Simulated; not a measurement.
## Cl on Nb(110): change of the work function

Wanted: Δφ(θ) for Cl/Nb(110), starting from the longbridge site.

Method: plane-wave DFT, r2SCAN, built-in PAW.

### Step 1. The starting structure

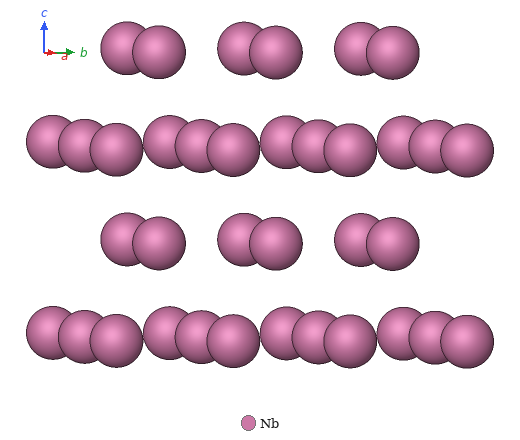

The starting structure, seen from the side, with the c axis up (niobium pink). 2×3×1 cells are drawn. Some periodic images of atoms are drawn too.

The cell holds 4 atoms: 4 Nb. Its edges and angles: a = 2.858 Å, b = 2.858 Å, c = 25.000 Å, α = 90.0°, β = 90.0°, γ = 70.5°. Vacuum lies along c.

### Step 2. The clean slab

The bare slab comes first, as the zero from which every change is counted. The two lowest layers are held at bulk places and the upper ones relax. The dipole correction removes the false field that a one-sided slab makes across the periodic vacuum, so each face gets a flat vacuum level of its own.

input.yaml

```yaml
crystal:
  lattice:
    - [2.3334523779, -1.65, 0.0]
    - [2.3334523779, 1.65, 0.0]
    - [0.0, 0.0, 25.0003571337]
  atoms:
    - { symbol: Nb, position: [0.0, 0.0, 0.3599948573] }
    - { symbol: Nb, position: [0.5, 0.5, 0.4533316191] }
    - { symbol: Nb, position: [0.0, 0.0, 0.5466683809] }
    - { symbol: Nb, position: [0.5, 0.5, 0.6400051427] }
kpoints:
  mp_grid: { grid: [11, 11, 1] }
hamiltonian:
  xc: r2scan
scf:
  occupations: { method: fermi_dirac, width: 0.1 }
  convergence: { dr2_threshold: 1.0e-08 }
efield:
  axis: 3
  dipole_correction: true
  ramp_position: 0.97
  ramp_width: 0.06
relax:
  f_tol: 0.02
  max_steps: 60
  constraints: [{ sites: [0, 1] }]
output:
  write_potential: true
  write_density: true
  volumetric_format: npy
```

Launch:

```
> dft run input.yaml --threads 4 --pin off --max-ram 12288MiB --backend cpu --events-out ev --progress --plain --runs-dir out
```

Numbers of over 12 decimals in the logs are rounded to 6 here.

The log of the run:

```text
Engine: dft, aarch64-unknown-linux-gnu
Pseudopotentials: kind: paw
Pseudopotential: Nb, paw, valence charge 13, recommended cutoff 500 eV (meta_gga), Nb.paw
Functional definition: r2SCAN
  parameter k0 = 0.174
  parameter k1 = 0.065
  parameter a1 = 4.9479
  exchange = r2scan_x(k0 = k0, k1 = k1, a1 = a1)
  correlation = r2scan_c
Crystal: 4 atoms, lattice volume = 192.513 Å³
Basis set: ecut = 500 eV, 4869 PW (Γ), exchange–correlation on 96×96×768 points (64 copies of the dense FFT grid, shifted against one another)
Bands: 32, of which v1, the nominal top of the filled ones, is band 26 counted from 1 (25 counted from 0)
Symmetry: 4 space group operations
k-points: 36 of 121
Non-local potential: Nb, projectors of the file, l = 0: 3, l = 1: 2, l = 2: 2, l = 3: 1
PAW form: soft (Blöchl's): semilocal exchange-correlation on the pseudo side does not see the compensation charge
PAW frozen core: Nb, regenerated for the run's functional (the file was generated under x = pbe(κ = 0.804, μ = 0.219515), c = pbe(β = 0.066725))
PAW one-centre angular grid: Nb, 590 points (default); XC on 160 Gauss nodes
Initial density: superposition of atomic densities (neutral atoms: chi_scale 0, normalization atom), corrected by the library's trained network
Initial wavefunctions: pseudopotential atomic-orbital guess
Functional: x = r2scan, c = r2scan; τ floored in thin density (d = 2e-4 eV/Å³)
SCF iter   1: F=—  HF=-18252.556814 eV  |F-HF|=—  |Δ(HF+E_count)|=         —  Δρ=1.15e-2  dr2=3.65e0  dr2_τ=7.79e-2  ethr=1.77e-3  p=0.000 e·Å  D=7.40e-14 V/Å  ΔV_dip=-0.00 eV  dr2_dipole=3.54e-12  V_vac-E_F(+/−)=4.87/4.87 eV  ⟨swp⟩=7.8  Hψ=5654  notcnv=0
efield: sawtooth ramp at fractional position 0.9700 (set: `efield.ramp_position`, or a place that a band, a saddle search or an elastic batch's reference lends), width 0.0600; the density the first Hamiltonian is built on has a dipole p = 0.000 e·Å; the dipole correction subtracts the counter field D = 7.40e-14 V/Å, which shifts the + side's vacuum level by -0.00 eV against the − side's; the planar-averaged density in the ramp window peaks in size at 1.6e-6 e/Å³
preconditioner: auto → LDOS  [metal: Δε(μ)=0.017 eV  Ē_g=3.595 eV  σ=0.100 eV  W_gap=0.04  n_scr=16 (ndim 8)  ℏωp=12.0 eV  f_vac=0.549  D(μ)=5.28/eV (n_scr^D=16)  β→1.0]
SCF iter   2: F=—  HF=-18252.428634 eV  |F-HF|=—  |Δ(HF+E_count)|=   1.28e-1  Δρ=3.23e-3  dr2=1.20e-1  dr2_τ=2.79e-2  ethr=1.77e-3  p=-0.000 e·Å  D=-2.63e-5 V/Å  ΔV_dip=0.00 eV  dr2_dipole=4.22e-8  V_vac-E_F(+/−)=4.55/4.55 eV  ⟨swp⟩=2.2  Hψ=1644  notcnv=0
SCF iter   3: F=—  HF=-18252.441861 eV  |F-HF|=—  |Δ(HF+E_count)|=   1.32e-2  Δρ=8.70e-4  dr2=1.33e-2  dr2_τ=1.14e-4  ethr=2.31e-4  p=-0.000 e·Å  D=-4.45e-7 V/Å  ΔV_dip=0.00 eV  dr2_dipole=2.16e-8  V_vac-E_F(+/−)=4.63/4.63 eV  ⟨swp⟩=2.2  Hψ=1470  notcnv=0
SCF iter   4: F=—  HF=-18252.441887 eV  |F-HF|=—  |Δ(HF+E_count)|=   2.64e-5  Δρ=3.09e-4  dr2=3.54e-4  dr2_τ=2.76e-5  ethr=2.55e-5  p=-0.000 e·Å  D=-1.07e-6 V/Å  ΔV_dip=0.00 eV  dr2_dipole=4.03e-10  V_vac-E_F(+/−)=4.61/4.61 eV  ⟨swp⟩=1.9  Hψ=1326  notcnv=0
SCF iter   5: F=—  HF=-18252.441862 eV  |F-HF|=—  |Δ(HF+E_count)|=   2.48e-5  Δρ=6.33e-5  dr2=8.62e-6  dr2_τ=4.51e-7  ethr=6.81e-7  p=-0.000 e·Å  D=-2.12e-7 V/Å  ΔV_dip=0.00 eV  dr2_dipole=3.46e-11  V_vac-E_F(+/−)=4.61/4.61 eV  ⟨swp⟩=2.9  Hψ=2209  notcnv=0
SCF iter   6: F=—  HF=-18252.441860 eV  |F-HF|=—  |Δ(HF+E_count)|=   1.63e-6  Δρ=2.12e-5  dr2=4.16e-6  dr2_τ=9.46e-8  ethr=1.66e-8  p=-0.000 e·Å  D=-4.53e-7 V/Å  ΔV_dip=0.00 eV  dr2_dipole=2.72e-11  V_vac-E_F(+/−)=4.61/4.61 eV  ⟨swp⟩=3.0  Hψ=2551  notcnv=0
SCF iter   7: F=—  HF=-18252.441860 eV  |F-HF|=—  |Δ(HF+E_count)|=   2.39e-7  Δρ=6.74e-6  dr2=1.99e-7  dr2_τ=1.01e-8  ethr=8.00e-9  p=-0.000 e·Å  D=-1.37e-7 V/Å  ΔV_dip=0.00 eV  dr2_dipole=1.18e-12  V_vac-E_F(+/−)=4.61/4.61 eV  ⟨swp⟩=2.1  Hψ=1615  notcnv=0
SCF iter   8: F=—  HF=-18252.441860 eV  |F-HF|=—  |Δ(HF+E_count)|=   4.79e-8  Δρ=2.43e-6  dr2=2.19e-8  dr2_τ=2.79e-9  ethr=3.83e-10  p=-0.000 e·Å  D=-6.61e-8 V/Å  ΔV_dip=0.00 eV  dr2_dipole=4.46e-14  V_vac-E_F(+/−)=4.61/4.61 eV  ⟨swp⟩=2.9  Hψ=2210  notcnv=0
SCF iter   9: F=-18252.441860 eV  HF=-18252.441860 eV  |F-HF|=1.38e-9  |Δ(HF+E_count)|=   2.98e-9  Δρ=7.19e-7  dr2=3.99e-9  dr2_τ=2.09e-10  ethr=1.92e-11  p=-0.000 e·Å  D=-1.79e-8 V/Å  ΔV_dip=0.00 eV  dr2_dipole=8.04e-15  V_vac-E_F(+/−)=4.61/4.61 eV  ⟨swp⟩=10.0  Hψ=8064  notcnv=0
SCF 1 converged in 9 iterations: F = -18252.441860 eV  dr2 = 3.99e-9
  greatest PAW one-centre occupation: 1.000 electrons in one spin orbital (limit 2), on the Nb atom at site 1 (counted from 0), in its partial waves of l = 0
relax step   1: F+E_penalty+E_count = -18252.44186023 eV  Δ(F+E_penalty+E_count) = +0.000e0 eV  max|allowed force component| = 4.059e-1 eV/Å  Δτ_max = 0.0000 Å  (9 SCF iters, accepted)
Initial density: handed on by an earlier stage of this run
Initial wavefunctions: those handed on with the density
SCF iter   1: F=—  HF=-18252.179821 eV  |F-HF|=—  |Δ(HF+E_count)|=         —  Δρ=1.21e-2  dr2=1.92e0  dr2_τ=3.08e0  ethr=3.10e-3  p=0.000 e·Å  D=1.73e-7 V/Å  ΔV_dip=-0.00 eV  dr2_dipole=3.89e-1  V_vac-E_F(+/−)=4.62/4.62 eV  ⟨swp⟩=4.8  Hψ=3100  notcnv=1
efield: sawtooth ramp at fractional position 0.9700 (set: `efield.ramp_position`, or a place that a band, a saddle search or an elastic batch's reference lends), width 0.0600; the density the first Hamiltonian is built on has a dipole p = 0.000 e·Å; the dipole correction subtracts the counter field D = 1.73e-7 V/Å, which shifts the + side's vacuum level by -0.00 eV against the − side's; the planar-averaged density in the ramp window peaks in size at 5.2e-7 e/Å³
preconditioner: auto → LDOS  [metal: Δε(μ)=0.014 eV  Ē_g=3.646 eV  σ=0.100 eV  W_gap=0.03  n_scr=16 (ndim 8)  ℏωp=12.0 eV  f_vac=0.555  D(μ)=4.54/eV (n_scr^D=16)  β→1.0]
SCF iter   2: F=—  HF=-18252.468167 eV  |F-HF|=—  |Δ(HF+E_count)|=   2.88e-1  Δρ=6.63e-3  dr2=7.07e-1  dr2_τ=2.73e-2  ethr=3.10e-3  p=0.022 e·Å  D=2.04e-2 V/Å  ΔV_dip=-0.51 eV  dr2_dipole=1.81e-1  V_vac-E_F(+/−)=4.14/4.65 eV  ⟨swp⟩=2.1  Hψ=1992  notcnv=0
SCF iter   3: F=—  HF=-18252.437531 eV  |F-HF|=—  |Δ(HF+E_count)|=   3.06e-2  Δρ=1.98e-3  dr2=7.28e-2  dr2_τ=9.51e-4  ethr=1.36e-3  p=0.009 e·Å  D=8.72e-3 V/Å  ΔV_dip=-0.22 eV  dr2_dipole=2.34e-2  V_vac-E_F(+/−)=4.43/4.65 eV  ⟨swp⟩=2.2  Hψ=1706  notcnv=0
[...]
relax step   4: F+E_penalty+E_count = -18252.46549675 eV  Δ(F+E_penalty+E_count) = -7.086e-5 eV  max|allowed force component| = 4.042e-2 eV/Å  Δτ_max = 0.0157 Å  (7 SCF iters, accepted)
SCF iter   1: F=—  HF=-18252.460820 eV  |F-HF|=—  |Δ(HF+E_count)|=         —  Δρ=5.92e-4  dr2=7.59e-3  dr2_τ=8.42e-3  ethr=1.56e-4  p=0.003 e·Å  D=2.42e-3 V/Å  ΔV_dip=-0.06 eV  dr2_dipole=9.89e-4  V_vac-E_F(+/−)=4.56/4.62 eV  ⟨swp⟩=1.6  Hψ=1798  notcnv=0
efield: sawtooth ramp at fractional position 0.9700 (set: `efield.ramp_position`, or a place that a band, a saddle search or an elastic batch's reference lends), width 0.0600; the density the first Hamiltonian is built on has a dipole p = 0.003 e·Å; the dipole correction subtracts the counter field D = 2.42e-3 V/Å, which shifts the + side's vacuum level by -0.06 eV against the − side's; the planar-averaged density in the ramp window peaks in size at 5.1e-7 e/Å³
preconditioner: auto → LDOS  [metal: Δε(μ)=0.014 eV  Ē_g=3.548 eV  σ=0.100 eV  W_gap=0.04  n_scr=16 (ndim 8)  ℏωp=12.0 eV  f_vac=0.551  D(μ)=4.98/eV (n_scr^D=16)  β→1.0]
SCF iter   2: F=—  HF=-18252.465637 eV  |F-HF|=—  |Δ(HF+E_count)|=   4.82e-3  Δρ=2.70e-4  dr2=4.12e-4  dr2_τ=4.47e-5  ethr=1.46e-5  p=0.002 e·Å  D=2.20e-3 V/Å  ΔV_dip=-0.06 eV  dr2_dipole=5.31e-5  V_vac-E_F(+/−)=4.57/4.62 eV  ⟨swp⟩=2.5  Hψ=2236  notcnv=0
SCF iter   3: F=—  HF=-18252.465664 eV  |F-HF|=—  |Δ(HF+E_count)|=   2.66e-5  Δρ=8.66e-5  dr2=5.69e-5  dr2_τ=3.29e-6  ethr=7.92e-7  p=0.003 e·Å  D=2.50e-3 V/Å  ΔV_dip=-0.06 eV  dr2_dipole=6.81e-6  V_vac-E_F(+/−)=4.56/4.62 eV  ⟨swp⟩=2.2  Hψ=1714  notcnv=0
SCF iter   4: F=—  HF=-18252.465664 eV  |F-HF|=—  |Δ(HF+E_count)|=   2.66e-7  Δρ=3.35e-5  dr2=6.66e-6  dr2_τ=4.83e-7  ethr=1.09e-7  p=0.003 e·Å  D=2.44e-3 V/Å  ΔV_dip=-0.06 eV  dr2_dipole=2.06e-7  V_vac-E_F(+/−)=4.56/4.62 eV  ⟨swp⟩=2.4  Hψ=2012  notcnv=0
SCF iter   5: F=—  HF=-18252.465657 eV  |F-HF|=—  |Δ(HF+E_count)|=   6.99e-6  Δρ=8.46e-6  dr2=3.48e-7  dr2_τ=1.11e-8  ethr=1.28e-8  p=0.003 e·Å  D=2.47e-3 V/Å  ΔV_dip=-0.06 eV  dr2_dipole=6.47e-8  V_vac-E_F(+/−)=4.56/4.62 eV  ⟨swp⟩=2.2  Hψ=1753  notcnv=0
SCF iter   6: F=—  HF=-18252.465657 eV  |F-HF|=—  |Δ(HF+E_count)|=   1.04e-7  Δρ=2.64e-6  dr2=1.90e-8  dr2_τ=2.01e-9  ethr=6.69e-10  p=0.003 e·Å  D=2.47e-3 V/Å  ΔV_dip=-0.06 eV  dr2_dipole=2.28e-9  V_vac-E_F(+/−)=4.56/4.62 eV  ⟨swp⟩=2.4  Hψ=1810  notcnv=0
SCF iter   7: F=-18252.465657 eV  HF=-18252.465657 eV  |F-HF|=2.61e-9  |Δ(HF+E_count)|=   7.41e-9  Δρ=7.24e-7  dr2=5.04e-9  dr2_τ=2.33e-10  ethr=1.92e-11  p=0.003 e·Å  D=2.48e-3 V/Å  ΔV_dip=-0.06 eV  dr2_dipole=2.18e-10  V_vac-E_F(+/−)=4.56/4.62 eV  ⟨swp⟩=10.0  Hψ=8062  notcnv=0
SCF 5 converged in 7 iterations: F = -18252.465657 eV  dr2 = 5.04e-9
relax step   5: F+E_penalty+E_count = -18252.46565727 eV  Δ(F+E_penalty+E_count) = -1.605e-4 eV  max|allowed force component| = 1.481e-3 eV/Å  Δτ_max = 0.0081 Å  (7 SCF iters, accepted)
NSCF: frozen V_eff on 36 k-points
the band table was solved once a step of the walk had ended and its energy, with any forces and stress, was formed, with the checks that follow a solve (5591 applications of the Hamiltonian). They found nothing against the state; the energy, forces and stress were not computed again (output.eigenvalues in the input reference)
iter 1 solved again at ethr=9.60e-12 eV; its pass at ethr=3.10e-3 eV (dr2=4.99e-9 eV) is discarded
SCF iter   1: F=—  HF=-18252.465657 eV  |F-HF|=—  |Δ(HF+E_count)|=         —  Δρ=7.24e-7  dr2=5.04e-9  dr2_τ=2.33e-10  ethr=9.60e-12  p=0.003 e·Å  D=2.48e-3 V/Å  ΔV_dip=-0.06 eV  dr2_dipole=2.18e-10  V_vac-E_F(+/−)=4.56/4.62 eV  ⟨swp⟩=1.0  Hψ=5329  notcnv=0
efield: sawtooth ramp at fractional position 0.9700 (kept from the solve that this one continues, or follows in the run), width 0.0600; the density the first Hamiltonian is built on has a dipole p = 0.003 e·Å; the dipole correction subtracts the counter field D = 2.48e-3 V/Å, which shifts the + side's vacuum level by -0.06 eV against the − side's; the planar-averaged density in the ramp window peaks in size at 5.1e-7 e/Å³
preconditioner: auto → LDOS  [metal: Δε(μ)=0.014 eV  Ē_g=3.549 eV  σ=0.100 eV  W_gap=0.04  n_scr=16 (ndim 8)  ℏωp=12.0 eV  f_vac=0.551  D(μ)=4.96/eV (n_scr^D=16)  β→1.0]
SCF iter   2: F=-18252.465657 eV  HF=-18252.465657 eV  |F-HF|=1.06e-9  |Δ(HF+E_count)|=  5.97e-10  Δρ=4.67e-7  dr2=1.79e-9  dr2_τ=4.34e-11  ethr=9.60e-12  p=0.003 e·Å  D=2.48e-3 V/Å  ΔV_dip=-0.06 eV  dr2_dipole=1.20e-10  V_vac-E_F(+/−)=4.56/4.62 eV  ⟨swp⟩=9.1  Hψ=7397  notcnv=0
SCF 6 converged in 2 iterations: F = -18252.465657 eV  dr2 = 1.79e-9
NSCF: frozen V_eff on 36 k-points
the band table was solved once a step of the walk had ended and its energy, with any forces and stress, was formed, with the checks that follow a solve (5400 applications of the Hamiltonian). They found nothing against the state; the energy, forces and stress were not computed again (output.eigenvalues in the input reference)
WARN: The output density's exchange-correlation potential varies sharply where the density is thin. Do not read a vacuum level from v_tot or v_xc, or from such a field of the output density. On a cell that repeats whose density bears no net charge and no dipole along the vacuum's axis use v_es (v_loc + v_h of the components); under efield.dipole_correction with no amplitude use v_es + v_field, which holds any externa [...]
SCF converged after 2 iterations
Free energy (F): -18252.465657 eV
Harris-Foulkes:  -18252.465657 eV  (|F-HF|=1.06e-9)
Internal energy: -18252.300728 eV  (E = F + TS)
E sigma→0 (E₀):  -18252.383193 eV
Entropy (-TS):   -0.164929 eV (-41.232 meV/atom)
Fermi energy:    3.940062 eV
Dipole field:    D = 0.002468 V/Å  (p = 0.002626 e·Å, saw-weighted, corrected)
Work function:   Φ+ = 4.5592 eV   Φ− = 4.6209 eV
Levels:          The Fermi level and band energies are counted from a zero that moves with the ramp; work functions are not
--- Per-component energies (eV) ---
  E_band       = -1036.182688
  E_kinetic    = 1571.504491
  E_local      = -56639.915521  (includes V_loc(G=0)·N_el)
  E_nonlocal   = 480.089969
  E_hartree    = 27434.254121
  E_xc         = -675.304960
  E_vxc        = -942.577996  (∫ρ·V_xc dr)
  E_paw        = -12361.348316  (= ΣΔE_a)
  E_vpaw       = -433.571278  (= ΣTr[D̂ρ^β])
  E_aug_tail   = 0.000016  (compensation charges beyond the density's cutoff)
  E_vtau       = 59.772402  (kinetic-family band-sum trace: ∫τ·v_τ [+ j·A + Jᵃ·Aᵃ] dr)
  E_efield     = 0.000003  (sawtooth field / dipole correction)
  E_vefield    = 0.002559  (∫n·V_field dr)
  E_ewald      = 21939.189190
  E_core_change = -0.769723  (= ΣΔE_core)
  E_smearing   = -0.164929  (= −TS)
  E_closure    = -0.000000  (closes the sum)
  Σ components = -18252.465657   (vs F -18252.465657, Δ=0.00e0)
--- Forces (eV/Å), atoms counted from 1 ---
  atom   1  Nb     0.00000000     0.00000000     0.43584206
  atom   2  Nb     0.00000000     0.00000000    -0.43796670
  atom   3  Nb     0.00000000     0.00000000     0.00148211
  atom   4  Nb     0.00000000     0.00000000     0.00065035
  max |Σ_I F_I| component: 7.83e-6 eV/Å
--- Band table (eV; the first three rows and the last of 36) ---
  k-point 0: bands = [... 22 lower, 3.3968, 3.4621, 3.6634, 4.0869, 4.1973, 4.5960, 4.6155, 5.6599, ... 2 higher]
  k-point 1: bands = [... 22 lower, 3.3224, 3.3988, 3.6085, 3.9941, 4.2371, 4.3631, 4.7465, 5.1744, ... 2 higher]
  k-point 2: bands = [... 22 lower, 3.0727, 3.2531, 3.4877, 3.6459, 3.7378, 4.2727, 4.9723, 5.1602, ... 2 higher]
  k-point 35: bands = [... 22 lower, 2.4483, 3.2537, 3.5761, 5.2707, 5.5808, 6.4589, 6.5551, 6.6540, ... 2 higher]
--- Relaxed structure (5 steps of the walk, 4 accepted, 0 SCFs on fresh bases) ---
  F+E_penalty+E_count = -18252.46565727 eV   max|allowed force component| = 1.481e-3 eV/Å
  atoms:
    - { symbol: Nb, position: [0.0, 0.0, 0.359995] }
    - { symbol: Nb, position: [0.5, 0.5, 0.4533316191] }
    - { symbol: Nb, position: [0.0, 0.0, 0.547282] }
    - { symbol: Nb, position: [0.5, 0.5, 0.636209] }
```

Wall time 57 s (4 threads of Arm Neoverse V1, shared host); peak memory 0.91 GiB.

Relaxation path:

```csv
step,energy less that of the first step (eV),largest force component (eV/Å)
1,0.0000,0.4059
2,0.0065,0.6088
3,-0.0236,0.0611
4,-0.0236,0.0404
5,-0.0238,0.0015
```

Relaxation step 2 was tried and not accepted.

Forces are held to the 4 operations that the run works with; a distortion that breaks them can't arise in this run.

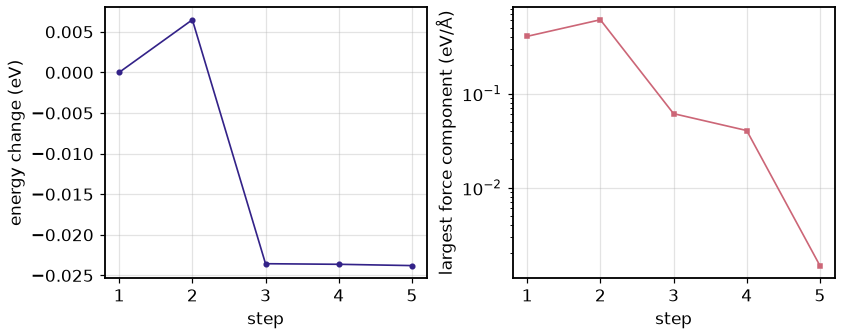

Energy and largest force along the relaxation.

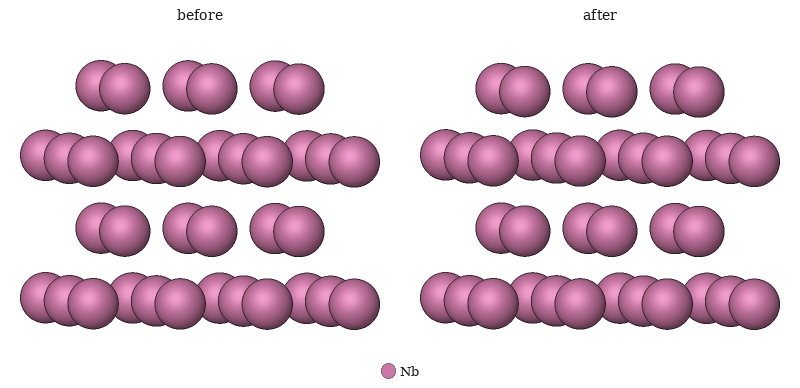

Before and after, at one scale.

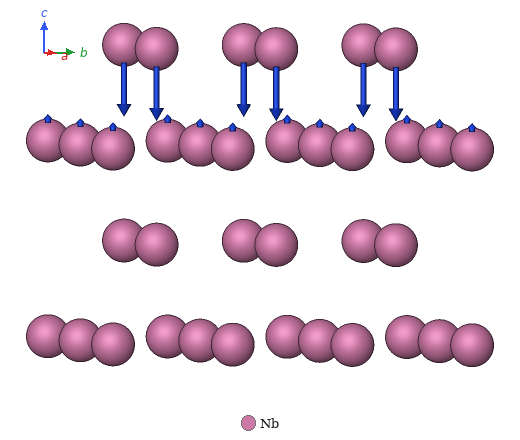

Displacements in the relaxation, exaggerated; the longest in the cell stands for 0.09 Å. 2×3×1 cells are drawn. Some periodic images of atoms are drawn too.

The atoms that moved most (Å):

```csv
atom,dx,dy,dz,length
Nb4,0.000,0.000,-0.095,0.095
Nb3,0.000,0.000,0.015,0.015
```

The relaxed structure:

```xyz
4
Lattice="2.3335 -1.6500 0.0000 2.3335 1.6500 0.0000 0.0000 0.0000 25.0004" Properties=species:S:1:pos:R:3
Nb    0.0000    0.0000    9.0000
Nb    2.3335    0.0000   11.3335
Nb    0.0000    0.0000   13.6822
Nb    2.3335    0.0000   15.9055
```

This step gave:

```
energy at zero smearing        : -18252.3832 eV
work function, upper face      : 4.559 eV
work function, lower face      : 4.621 eV
dipole along the normal        : 0.002626 e·Å
step between the vacuum levels : -0.06171 eV
```

Running mean over 2.333 Å of the planar mean; the ramp of the sawtooth is left out. Electron's electrostatic potential energy less the Fermi level against z:

```csv
z (Å),electron's electrostatic potential energy less the Fermi level (eV)
3,4.62
4,4.62
5,4.60
6,4.43
7,2.85
8,-5.85
9,-11.0
10,-10.9
11,-10.9
12,-10.8
13,-10.8
14,-11.2
15,-12.0
16,-11.0
17,-4.87
18,3.13
19,4.40
20,4.54
21,4.56
22,4.56
```

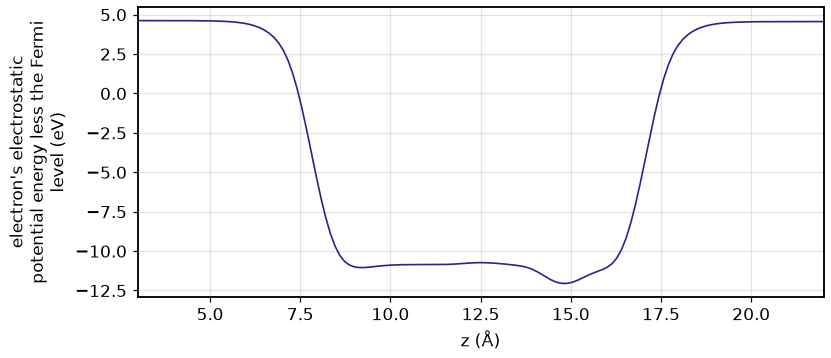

Electron's electrostatic potential energy less the Fermi level, plotted against z.

The relaxation took 5 steps and lowered the energy by 0.024 eV; the largest force on the free atoms ends at 0.0015 eV/Å.

The work function of the upper face is 4.56 eV.

[end of part 1 of 5]

[Logs are printed without paths, hosts, clocks, repeated set-up lines and the standing remarks that a program may print on its own settings, such as how far it seeks lower states.]

[Hosts, paths, dates, database ids (printed as entryN), source tags and the programs' standing remarks are cut or masked in the printed files.]

[Maps of the electrostatic potential energy from the program leave out the sawtooth potential of an applied field or a dipole correction, so their vacuum need not be flat; planar profiles and work functions include it.]
